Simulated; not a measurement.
# Relaxing random alloy of the zinc-blende AlAs-InAs line, x = 0.125 (64 atoms), part 2 of 3

How does random alloy of the zinc-blende AlAs-InAs line, x = 0.125 (64 atoms) relax, and what do bonds, charges and levels look like afterwards?

Kohn-Sham DFT, PBE, PAW (set soft_2), plane waves.

The cell: 28 Al, 32 As and 4 In. The host structure and its lattice constant were typed by rule, without a check against the phase diagram.

So far. Step 3 (Cell and atoms relaxed): The relaxation changed the energy by -28.2 meV/atom, and atoms moved by 0.083 Å r.m.s., 0.21 Å at most.

## (4) Structure statistics after relaxation

Bonds before and after, by the cutoffs listed below:

```
 pair  bonds before  bonds after  mean before (Å)  mean after (Å)  spread before (Å)  spread after (Å)
As-Al           112          112            2.506           2.485              0.027             0.011
As-In            16           16            2.508           2.640              0.022             0.007
```

Density 3.88 g/cm³, 24.15 Å³ an atom.

g(r), total and by pair (bins of 0.2 Å):

```
r (Å)  total  As-As  As-Al  As-In  Al-Al  Al-In  In-In
 2.40   4.90   0.00  11.20   0.00   0.00   0.00   0.00
 2.60   1.26   0.00   1.29  11.15   0.00   0.00   0.00
 2.80   0.00   0.00   0.00   0.00   0.00   0.00   0.00
 3.00   0.00   0.00   0.00   0.00   0.00   0.00   0.00
 3.20   0.00   0.00   0.00   0.00   0.00   0.00   0.00
 3.40   0.00   0.00   0.00   0.00   0.00   0.00   0.00
 3.60   0.00   0.00   0.00   0.00   0.00   0.00   0.00
 3.80   0.00   0.00   0.00   0.00   0.00   0.00   0.00
 4.00   4.67  10.27   0.00   0.00  10.35   1.99   0.00
 4.20   1.93   2.31   0.00   0.00   3.40  12.20   9.05
 4.40   0.30   1.22   0.00   0.00   0.00   0.00   0.00
 4.60   0.54   0.00   1.07   1.11   0.00   0.00   0.00
 4.80   4.04   0.00   8.02   8.33   0.00   0.00   0.00
 5.00   0.44   0.00   0.93   0.59   0.00   0.00   0.00
 5.20   0.00   0.00   0.00   0.00   0.00   0.00   0.00
 5.40   0.00   0.00   0.00   0.00   0.00   0.00   0.00
 5.60   0.16   0.45   0.00   0.00   0.24   0.00   0.00
 5.80   1.52   2.79   0.00   0.00   3.24   3.29   4.61
 6.00   0.05   0.20   0.00   0.00   0.00   0.00   0.00
 6.20   1.78   0.00   3.77   1.95   0.00   0.00   0.00
 6.40   1.12   0.00   2.02   3.82   0.00   0.00   0.00
 6.60   0.01   0.00   0.02   0.00   0.00   0.00   0.00
 6.80   0.06   0.23   0.00   0.00   0.00   0.00   0.00
 7.00   3.13   6.00   0.00   0.00   6.50   6.60   6.15
 7.20   1.39   2.89   0.01   0.00   2.68   2.60   3.03
 7.40   1.09   0.09   2.20   1.73   0.00   0.00   0.00
 7.60   1.65   0.00   3.24   3.71   0.00   0.00   0.00
 7.80   0.01   0.00   0.01   0.00   0.00   0.00   0.00
```

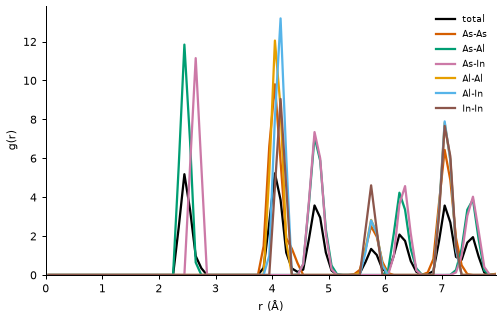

Pair distribution functions, lightly smoothed.

Bonds by pair of elements; cutoffs follow the first minimum of g(r), held within bounds set by covalent radii, and pairs that aren't listed don't count as bonded:

```
pair A-B  cutoff (Å)  bonds  mean length (Å)  spread (Å)  shortest (Å)  B about A  A about B
   As-Al        2.93    112             2.48       0.011          2.46        3.5          4
   As-In        3.05     16             2.64       0.007          2.62        0.5          4
```

How many atoms have how many bonded neighbours:

```
element  mean   4
     Al     4  28
     As     4  32
     In     4   4
```

Bond angles, per cent of each kind in bins of 5°:

```
angle (°)  As-Al-As  Al-As-Al  Al-As-In  As-In-As
  105–110      57.1      53.4     100.0      54.2
  110–115      42.9      44.5       0.0      45.8
  115–120       0.0       2.1       0.0       0.0
```

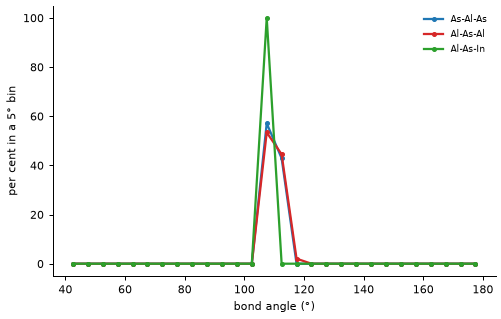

Distributions of the most common bond angles.

Bond angles (no mean is given where the spread exceeds 20°):

```
   angle  count  mean (°)  spread (°)
As-Al-As    168       110         1.7
Al-As-Al    146       110         1.6
Al-As-In     44       107         1.2
As-In-As     24       110         1.5
In-As-In      2       104         0.3
```

Rings of the network by King's shortest-path rule, up to 12 atoms, one path for each pair of neighbours; H, halogens, alkali and alkaline-earth atoms are left out, and the last column divides by all other atoms, bonded or not:

```
ring size (atoms)  rings  per network atom
                6    126              1.97
```

Counting bonds as in the table, all Al atoms have 4, all As atoms have 4 and all In atoms have 4 bonded neighbours. The As-Al-As angle averages 110° with a spread of 1.7°. All rings counted have 6 atoms.

## (5) Single point at the relaxed geometry

The electronic structure is read at the final geometry, in a run of its own.

input.yaml reads:

```yaml
crystal:
  lattice:
    - [11.56033, 0.00022, 0.00083]
    - [0.00022, 11.56332, -1.0e-05]
    - [0.00083, -1.0e-05, 11.5637]
  atoms:
    - { symbol: Al, position: [0.99985, 3.0e-05, 0.99986] }
    - { symbol: As, position: [0.12467, 0.12331, 0.12613] }
    - { symbol: Al, position: [0.9999, 0.24791, 0.2484] }
    - { symbol: As, position: [0.11657, 0.36821, 0.38128] }
    [... 54 atom lines left out ...]
    - { symbol: Al, position: [0.50214, 0.75212, 0.7505] }
    - { symbol: As, position: [0.62583, 0.87517, 0.87656] }
    - { symbol: Al, position: [0.75235, 0.50465, 0.75224] }
    - { symbol: As, position: [0.87577, 0.62783, 0.87554] }
    - { symbol: Al, position: [0.75026, 0.75029, 0.50003] }
    - { symbol: As, position: [0.87518, 0.87525, 0.62442] }
kpoints:
  mp_grid: { grid: [2, 2, 2] }
hamiltonian:
  xc: pbe
scf:
  occupations: { method: fermi_dirac, width: 0.1 }
output:
  forces: true
  stress: true
  populations: true
  dos:
    method: { smearing: { sigma: 0.08 } }
    de: 0.05
    projected: { site_lists: { Al: [Al], As: [As], In: [In] } }
  eigenvalues: true
  write_density: true
  write_potential: true
  volumetric_format: npy
```

Command:

```console
$ dft run input.yaml --threads 6 --pin off --max-ram 102400MiB --backend cuda --events-out ev --progress --plain --runs-dir out
```

Numbers of over 12 decimals in the logs are rounded to 6 here.

Output:

```text
[...]
GPU FFT provider: cuFFT
GPU libraries: cuBLAS 13.8.2, cuFFT 12.4.0, cuSOLVER 12.3.4
Crystal: 64 atoms, lattice volume = 1545.787 Å³
Basis set: ecut = 420 eV, 30215 PW (Γ), exchange–correlation on 160×160×160 points (8 copies of the dense FFT grid, shifted against one another)
Bands: 372, of which v1, the nominal top of the filled ones, is band 308 counted from 1 (307 counted from 0)
Symmetry: 1 space group operations
[...]
k-points: 8
[...]
GPU buffer pool allocated for 512000 grid points (all kernels)
[...]
SCF iter   1: F=—  HF=-192866.736560 eV  |F-HF|=—  |Δ(HF+E_count)|=         —  Δρ=1.85e-3  dr2=1.11e-1  ethr=1.77e-3  ⟨swp⟩=6.6  Hψ=11533  notcnv=0  defer=3
[...]
SCF iter   8: F=-192866.703133 eV  HF=-192866.703133 eV  |F-HF|=1.37e-8  |Δ(HF+E_count)|=   4.30e-7  Δρ=1.19e-6  dr2=5.24e-8  ethr=1.62e-11  ⟨swp⟩=14.6  Hψ=26241  notcnv=0
SCF 1 converged in 8 iterations: F = -192866.703133 eV  dr2 = 5.24e-8
[...]
SCF converged after 8 iterations
Free energy (F): -192866.703133 eV
[...]
Internal energy: -192866.701766 eV  (E = F + TS)
E sigma→0 (E₀):  -192866.702450 eV
Entropy (-TS):   -0.001367 eV (-0.021 meV/atom)
Fermi energy:    6.944202 eV
[...]
--- Forces (eV/Å), atoms counted from 1 ---
  atom   1  Al    -0.00048028    -0.00086100     0.00172089
  atom   2  As     0.00076180     0.00147754     0.00016253
  atom   3  Al     0.00020545    -0.00180227     0.00189703
  atom   4  As    -0.00137627    -0.00023747     0.00023891
  atom   5  Al    -0.00142177    -0.00160006    -0.00033486
  atom   6  As     0.00140649     0.00165298    -0.00013669
  atom   7  Al    -0.00108303    -0.00151161     0.00130217
  atom   8  As     0.00041390    -0.00071565    -0.00279954
  atom   9  Al    -0.00004079    -0.00083393    -0.00053382
  atom  10  As     0.00063841     0.00084908     0.00034917
  atom  11  Al    -0.00063431    -0.00106700     0.00159766
  atom  12  As    -0.00020887     0.00122969    -0.00016190
  atom  13  Al     0.00109811    -0.00266728     0.00066671
  atom  14  As    -0.00159336    -0.00038487     0.00041265
[...]
atom  63  Al    -0.00012998     0.00113511    -0.00134580
  atom  64  As     0.00029056    -0.00013297    -0.00120696
  max |Σ_I F_I| component: 1.41e-6 eV/Å
--- Stress (GPa, compression-positive) ---
        0.000260       0.002997      -0.002097
        0.002997       0.001556       0.000261
       -0.002097       0.000261       0.000357
  P = ⅓ Tr σ = 0.0007 GPa (0.007 kbar)
--- Band table (eV; the first three rows and the last of 8) ---
[...]
--- Löwdin populations: 64 sites ---
  site symbol       q [e]
     0     Al      2.6068
     1     As     15.3419
     2     Al      2.6100
[...]
63     As     15.3391
  spilling = 0.002574 (of n_electrons = 616.000000)
```

It took 10 s on 1 × NVIDIA H100 80GB HBM3 with 6 threads of AMD EPYC 7R13 (Zen 3), shared host; peak memory 2.5 GiB; 14 s of CPU time.

That memory is the host's; the program planned up to 18.5 GiB on the GPU.

Numbers from this run:

```
free energy                                      : -192866.7031 eV
free energy per atom                             : -3013.5422 eV/atom
SCF cycles                                       : 8
pressure                                         : 0.0007242 GPa
r.m.s. force component                           : 0.00101 eV/Å
longest force                                    : 0.00336 eV/Å
Fermi energy                                     : 6.944 eV
gap (highest filled to lowest empty level) : 1.423 eV
spilling of the projection                       : 0.002574
```

Löwdin charges by element (they lack the spilled electrons, 0.025 e an atom on average):

```
element  coordination  atoms  mean charge (e)  spread   least   most
     Al           all     28            0.391   0.002   0.388  0.394
     As           all     32           -0.330  0.0119  -0.342   -0.3
     In           all      4            0.294  6.0e-4   0.293  0.294
```

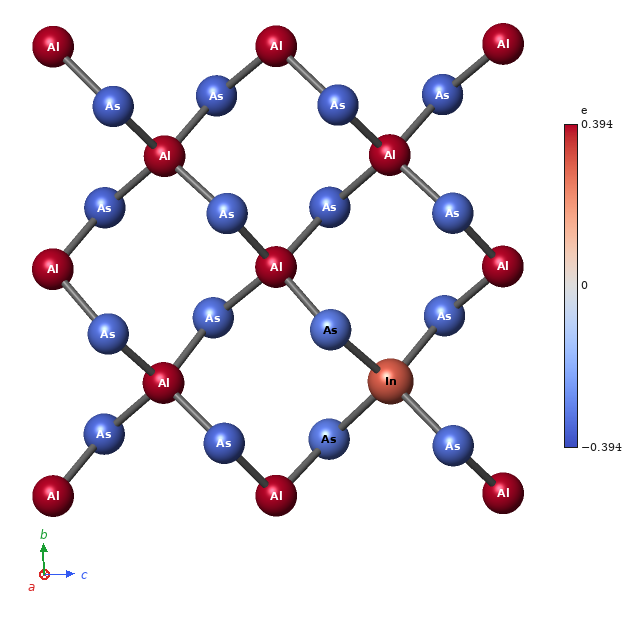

Atoms coloured by Löwdin charge. Drawn is a slice 5 Å thick, seen along the normal of the bc plane.

Charge against the make-up of the first shell:

```
In neighbours of As  atoms  mean charge (e)
                  0     18           -0.339
                  1     12            -0.32
                  2      2           -0.301
```

Density of states as counts of states in windows of 1 eV (from the Fermi level), total and the larger projections:

```
from (eV)  to (eV)  total  As p  Al p  Al s  As s  In d
      -18      -15    0.0   0.0   0.0   0.0   0.0   0.0
      -15      -14   40.0   0.2   0.1   0.0   0.4  39.3
      -14      -13    0.0   0.0   0.0   0.0   0.0   0.0
      -13      -12    3.5   0.1   0.3   0.9   2.1   0.0
      -12      -11   26.5   0.6   4.7   3.4  16.6   0.1
      -11      -10   33.9   0.3   7.0   1.3  23.9   0.3
      -10       -7    0.0   0.0   0.0   0.0   0.0   0.0
       -7       -6    2.8   1.5   0.2   0.8   0.0   0.0
       -6       -5   46.4  24.4   3.4  13.6   1.8   0.0
       -5       -4   10.6   5.9   1.2   1.9   1.1   0.0
       -4       -3   41.4  25.3  11.5   1.9   0.9   0.0
       -3       -2   50.8  34.2  12.7   1.2   0.5   0.0
       -2       -1   36.4  27.7   6.3   0.3   0.1   0.1
       -1        0    3.6   3.1   0.3   0.0   0.0   0.0
        0        1    1.5   0.0   0.7   0.2   0.3   0.0
        1        2   27.0   4.4   9.7   4.0   3.4   0.0
        2        3   46.4  10.1  13.6   9.7   4.2   0.0
```

The stored curve holds about 296 of the 616 electrons; the rest, give or take the few that broadening carries across the Fermi level, lie in deeper levels below its range.

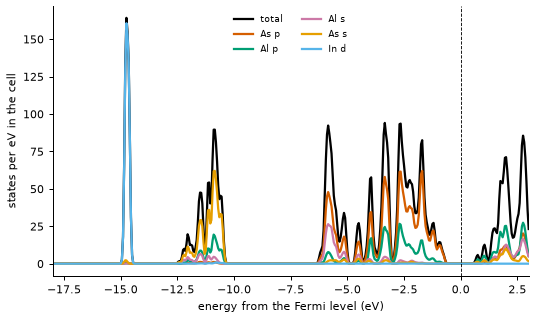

Total and projected density of states, with the broadening of the input.

The levels nearest the highest filled one (over half full), pooled over k-points and spins:

```
level less the highest filled one (eV)  occupation
                                -0.138           2
                                -0.114           2
                               -0.0945           2
                               -0.0233        2.00
                               -0.0148        2.00
                                     0        2.00
                                  1.42       0.002
                                  1.50       0.001
                                  1.50       0.001
                                  1.51       0.001
                                  1.71           0
                                  1.74           0
```

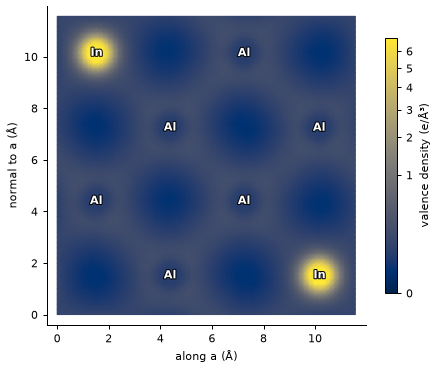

Valence density in the ac plane at fractional y = 0.246, with atoms of Al and In within 0.2 Å of it. It is the smooth field of the valence electrons, not physical close to the nuclei. The map starts off the cell's origin, so that atoms lie inside it. The colour scale is stretched toward low values.

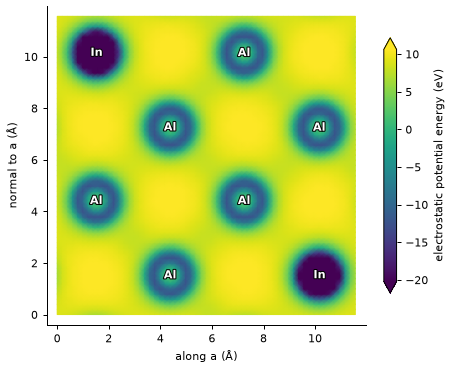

Electrostatic potential energy in the ac plane at fractional y = 0.246, with atoms of Al and In within 0.2 Å of it. With pseudopotentials it is smooth inside the atoms' cores, unlike the true potential. The map starts off the cell's origin, so that atoms lie inside it.

Mean Löwdin charges: Al +0.39, As -0.33, In +0.29 e. Charges this small depend on the projection, at times even in sign. The charge on As changes by +0.019 e for each In neighbour that takes the place of another kind, on average. The largest share in the top eV of filled states is As p (80 % of the projected weight), and in the lowest eV of empty states Al p (42 % of the projected weight).

The surroundings of Al15, picked at random, nearest first, numbered as they follow in the input and with coordinates relative to it.

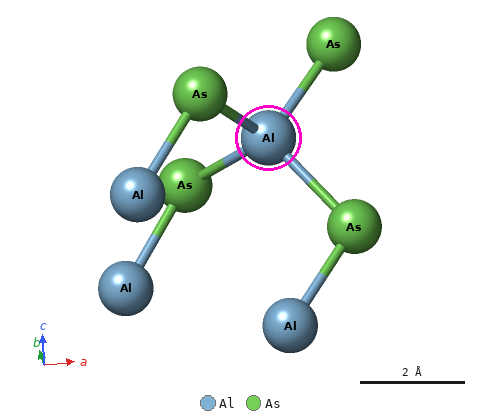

The atoms of the table, within 4.1 Å (arrows a, b, c point along x, y, z); some may hide others; the central atom is ringed.

```
atom      x      y      z  distance (Å)  bonds  Löwdin charge (e)
Al15   0.00   0.00   0.00          0.00      4               0.39
As16   1.47   1.49   1.30          2.47      4              -0.30
 As4  -1.52   1.41  -1.35          2.47      4              -0.32
 As6   1.47  -1.41  -1.43          2.49      4              -0.34
As10  -1.43  -1.41   1.48          2.49      4              -0.34
 Al5   0.02  -2.85  -2.87          4.04      4               0.39
 Al9  -2.84  -2.87   0.02          4.04      4               0.39
 Al3  -2.87   0.02  -2.89          4.07      4               0.39
```

The column of bonds counts only the pairs As-Al within 2.93 Å, As-In within 3.05 Å; other neighbours, such as metal atoms beside each other in a compound, aren't counted, and periodic images can show an atom twice.

## (6) K-mesh 3×3×3

Large cells are often run on few k-points; this run checks whether the reference had enough.

Changes to input.yaml since step 5:

```diff
@@ -8,3 +8,3 @@
 kpoints:
-  mp_grid: { grid: [2, 2, 2] }
+  mp_grid: { grid: [3, 3, 3] }
 hamiltonian:
@@ -22,4 +22 @@
   eigenvalues: true
-  write_density: true
-  write_potential: true
-  volumetric_format: npy
```

Output:

```text
[...]
GPU FFT provider: cuFFT
GPU libraries: cuBLAS 13.8.2, cuFFT 12.4.0, cuSOLVER 12.3.4
Crystal: 64 atoms, lattice volume = 1545.787 Å³
Basis set: ecut = 420 eV, 30215 PW (Γ), exchange–correlation on 160×160×160 points (8 copies of the dense FFT grid, shifted against one another)
Bands: 372, of which v1, the nominal top of the filled ones, is band 308 counted from 1 (307 counted from 0)
Symmetry: 1 space group operations
[...]
k-points: 14 of 27 (time reversal used)
[...]
GPU buffer pool allocated for 512000 grid points (all kernels)
[...]
SCF iter   1: F=—  HF=-192866.807370 eV  |F-HF|=—  |Δ(HF+E_count)|=         —  Δρ=1.91e-3  dr2=1.18e-1  ethr=1.77e-3  ⟨swp⟩=6.3  Hψ=20409  notcnv=0  defer=3
[...]
SCF iter   7: F=—  HF=-192866.772366 eV  |F-HF|=—  |Δ(HF+E_count)|=   9.29e-6  Δρ=3.85e-6  dr2=3.20e-7  ethr=8.46e-10  ⟨swp⟩=2.0  Hψ=9203  notcnv=0  defer=6
SCF iter   8: F=-192866.772366 eV  HF=-192866.772366 eV  |F-HF|=1.27e-8  |Δ(HF+E_count)|=   4.73e-7  Δρ=1.23e-6  dr2=5.37e-8  ethr=1.62e-11  ⟨swp⟩=10.5  Hψ=24229  notcnv=0
SCF 1 converged in 8 iterations: F = -192866.772366 eV  dr2 = 5.37e-8
[...]
SCF converged after 8 iterations
Free energy (F): -192866.772366 eV
[...]
Internal energy: -192866.771617 eV  (E = F + TS)
E sigma→0 (E₀):  -192866.771992 eV
Entropy (-TS):   -0.000749 eV (-0.012 meV/atom)
Fermi energy:    6.971963 eV
[...]
Σ components = -192866.772366   (vs F -192866.772366, Δ=0.00e0)
--- Forces (eV/Å), atoms counted from 1 ---
  atom   1  Al    -0.00040130    -0.00087519     0.00177085
  atom   2  As     0.00018402     0.00017983     0.00039985
  atom   3  Al     0.00017857    -0.00158898     0.00154098
  atom   4  As    -0.00102023     0.00069910    -0.00061415
[...]
atom  64  As     0.00010963    -0.00010346    -0.00202939
  max |Σ_I F_I| component: 1.76e-6 eV/Å
--- Stress (GPa, compression-positive) ---
        0.011319       0.002862      -0.002052
        0.002862       0.012415       0.000266
       -0.002052       0.000266       0.011473
  P = ⅓ Tr σ = 0.0117 GPa (0.117 kbar)
--- Band table (eV; the first three rows and the last of 14) ---
[...]
--- Löwdin populations: 64 sites ---
  site symbol       q [e]
     0     Al      2.6076
     1     As     15.3410
     2     Al      2.6109
[...]
63     As     15.3382
  spilling = 0.002574 (of n_electrons = 616.000000)
```

Run time: 13 s. Hardware: 1 × NVIDIA H100 80GB HBM3 with 6 threads; peak memory 2.6 GiB.

That memory is the host's; the program planned up to 28.7 GiB on the GPU.

Geometry and reference: those of the single point at the relaxed geometry.

Forces differ from those of the single point at the relaxed geometry by 0.41 meV/Å r.m.s.; the energy by -1.1 meV/atom.

(Part 2 of 3 ends here.)

[Logs are printed without paths, hosts, clocks, repeated set-up lines and the standing remarks that a program may print on its own settings, such as how far it seeks lower states.]

[Hosts, paths, dates, database ids (printed as entryN), source tags and the programs' standing remarks are cut or masked in the printed files.]
